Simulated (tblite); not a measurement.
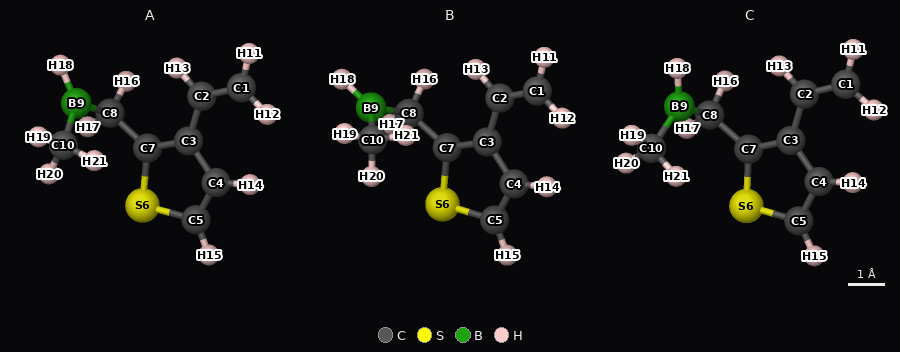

3 geometries from one relaxation of C$_{8}$H$_{11}$BS, in shuffled order. Style: ball-and-stick. Shown at a tilt.

Computed with tblite, GFN2-xTB geometry optimisation, gas phase. 

Order the frames from highest to lowest energy.

Answer. C, A, B. They are steps 0, 90, 132, at +7.61 kcal/mol, +0.96 kcal/mol relative to the last. The energy falls by 7.61 kcal/mol in 132 geometry steps. The largest moves after the best rigid fit, 1.54 Å, are those of H20 and H21. Largest moves by element: H 1.54 Å, C 0.71 Å, B 0.40 Å, S 0.32 Å. Some distances before and after: S6–C7 1.678 → 1.732 Å, C5–S6 1.679 → 1.724 Å, C2–C3 1.475 → 1.449 Å, C3–C7 1.399 → 1.375 Å. Among the angles between lasting bonds that change: S6–C5–H15 125.5° → 119.3°, C5–S6–C7 96.6° → 91.5°, B9–C10–H19 109.8° → 114.8°. Among other motions, torsion angles change about C8–B9 by about 55°. The run took 2 s on 1 thread of Intel(R) Xeon(R) Processor (shared host).
